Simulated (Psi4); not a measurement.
Single-point calculation of BBrCl$_{2}$ (charge +1)

System: BBrCl$_{2}$, charge +1, multiplicity 2.
Method: MP2/cc-pVDZ, UHF (Psi4 1.11).

The run did not end well. The geometry is that of the parent species in another charge or spin state. The geometry comes from this level: PBE0-D4/def2-TZVP.

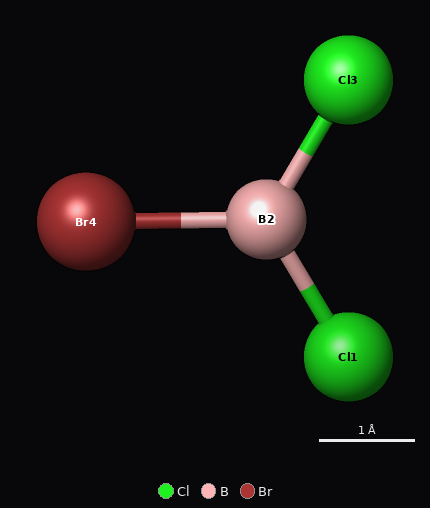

*The input geometry (ball-and-stick view, seen at a tilt; atoms are numbered from 1 in the order of the input).*

Bond lengths as drawn: B–Br 1.90 Å and B–Cl 1.73 Å.

What the run reported

- outcome: not converged
- hardware: 1 thread of Intel Xeon (Granite Rapids), 192 GiB of memory available, shared host
- wall time: 20 s
- peak memory: 0.47 GiB

What went wrong

The run did not converge: “psi4.driver.p4util.exceptions.SCFConvergenceError: Could not converge SCF iterations in 100 iterations.” Its last values are not results.

The input (job.py)
```python
import psi4

psi4.set_memory('1600 MB')
psi4.set_num_threads(1)
psi4.core.set_output_file('run.log', False)

geom = psi4.geometry("""
1 2
Cl
B 1 1.734618
Cl 2 1.734719 1 120.13863
Br 2 1.901389 1 119.93408 3 -179.98338
symmetry c1
no_reorient
no_com
""")

psi4.set_options({
    'basis': 'cc-pVDZ',
    'reference': 'uhf',
    'puream': True,
    'e_convergence': 1e-09,
    'd_convergence': 1e-08,
    'scf_type': 'pk',
    'num_frozen_docc': 20,
    'mp2_type': 'conv',
    'maxiter': 100,
})

energy_value, wavefunction = psi4.energy("mp2", return_wfn=True)
print(f'total energy {energy_value:.8f} hartree = {energy_value * 27.211386:.5f} eV')
```

Command:
```bash
python job.py
```

What the program printed
```
=> Loading Basis Set <=

    Name: CC-PVDZ
    Role: ORBITAL
    Keyword: BASIS

         ---------------------------------------------------------
                                   SCF
                              UHF Reference
                        1 Threads,   1525 MiB Core
         ---------------------------------------------------------

  ==> Geometry <==

    Molecular point group: c1
    Full point group: C1

    Geometry (in Angstrom), charge = 1, multiplicity = 2:

       Center              X                  Y                   Z               Mass
    ------------   -----------------  -----------------  -----------------  -----------------
         CL           0.000235950922    -0.485262509126    -2.014088530843    34.968852682000
         B            0.000235950922    -0.485262509126    -0.279470530843    11.009305360000
         CL           0.000235950922    -1.985470216545     0.591521342576    34.968852682000
         BR          -0.000242016271     1.162481301979     0.669328833530    78.918337600000

  Running in c1 symmetry.

  Rotational constants: A =      0.10666  B =      0.05862  C =      0.03783 [cm^-1]
  Rotational constants: A =   3197.46457  B =   1757.39764  C =   1134.08132 [MHz]
  Nuclear repulsion =  351.409230160334801

  Charge       = 1
  Multiplicity = 2
  Electrons    = 73
  Nalpha       = 37
  Nbeta        = 36

  ==> Algorithm <==

  SCF Algorithm Type is PK.
  DIIS enabled.
  MOM disabled.
  Fractional occupation disabled.
  Guess Type is SAD.
  Energy threshold   = 1.00e-09
  Density threshold  = 1.00e-08
  Integral threshold = 1.00e-12

  ==> Primary Basis <==

  Basis Set: CC-PVDZ
    Blend: CC-PVDZ
    Number of shells: 33
    Number of basis functions: 77
    Number of Cartesian functions: 82
    Spherical Harmonics?: true
    Max angular momentum: 2

  ==> Integral Setup <==

  Using in-core PK algorithm.
   Calculation information:
      Number of atoms:                   4
      Number of AO shells:              33
      Number of primitives:            212
      Number of atomic orbitals:        82
      Number of basis functions:        77

      Integral cutoff                 1.00e-12
      Number of threads:                 1

  Performing in-core PK
  Using 9021012 doubles for integral storage.
  We computed 151017 shell quartets total.
  Whereas there are 157641 unique shell quartets.

  ==> DiskJK: Disk-Based J/K Matrices <==

    J tasked:                  Yes
    K tasked:                  Yes
    wK tasked:                  No
    Memory [MiB]:             1144
    Schwarz Cutoff:          1E-12

  Minimum eigenvalue in the overlap matrix is 9.9155984062E-03.
  Reciprocal condition number of the overlap matrix is 2.7831219501E-03.
    Using symmetric orthogonalization.

  ==> Pre-Iterations <==

  SCF Guess: Superposition of Atomic Densities via on-the-fly atomic UHF (no occupation information).

   -------------------------
    Irrep   Nso     Nmo
   -------------------------
     A         77      77
   -------------------------
    Total      77      77
   -------------------------

  ==> Iterations <==

                        Total Energy        Delta E     RMS |[F,P]|

   @UHF iter SAD: -3514.48530344688925   -3.51449e+03   0.00000e+00
   @UHF iter   1: -3515.64064296420156   -1.15534e+00   7.06110e-03 DIIS/ADIIS
   @UHF iter   2: -3515.72474508550158   -8.41021e-02   4.08336e-03 DIIS/ADIIS
   @UHF iter   3: -3515.77938381456988   -5.46387e-02   5.87059e-04 DIIS/ADIIS
   @UHF iter   4: -3515.78358332774224   -4.19951e-03   3.85415e-04 DIIS/ADIIS
   @UHF iter   5: -3515.78771727435560   -4.13395e-03   4.19427e-04 DIIS/ADIIS
   @UHF iter   6: -3515.78455528943687    3.16198e-03   3.83307e-04 DIIS/ADIIS
   @UHF iter   7: -3515.77689706524507    7.65822e-03   2.67270e-04 DIIS/ADIIS
   @UHF iter   8: -3515.77464324793800    2.25382e-03   2.84495e-04 DIIS/ADIIS
   @UHF iter   9: -3515.77483475376539   -1.91506e-04   2.79525e-04 DIIS/ADIIS
[... 81 lines of further cycles ...]
   @UHF iter  91: -3515.77664327707862    9.10467e-05   2.35113e-04 DIIS/ADIIS
   @UHF iter  92: -3515.77687039572402   -2.27119e-04   2.46241e-04 DIIS/ADIIS
   @UHF iter  93: -3515.77708239376898   -2.11998e-04   2.49110e-04 DIIS/ADIIS
   @UHF iter  94: -3515.77657158702505    5.10807e-04   2.24243e-04 DIIS/ADIIS
   @UHF iter  95: -3515.77685087328655   -2.79286e-04   2.31186e-04 DIIS/ADIIS
   @UHF iter  96: -3515.77599425683911    8.56616e-04   1.72382e-04 DIIS/ADIIS
   @UHF iter  97: -3515.77405308657080    1.94117e-03   1.96861e-04 DIIS/ADIIS
   @UHF iter  98: -3515.77819842765712   -4.14534e-03   2.57695e-04 DIIS/ADIIS
   @UHF iter  99: -3515.77602752543316    2.17090e-03   2.04623e-04 DIIS/ADIIS
   @UHF iter 100: -3515.77602885976239   -1.33433e-06   2.08884e-04 DIIS/ADIIS

PsiException: Could not converge SCF iterations in 100 iterations.

  Failed to converge.
```

Standard output
```
Traceback (most recent call last):
  [frames left out]
psi4.driver.p4util.exceptions.SCFConvergenceError: Could not converge SCF iterations in 100 iterations.
```
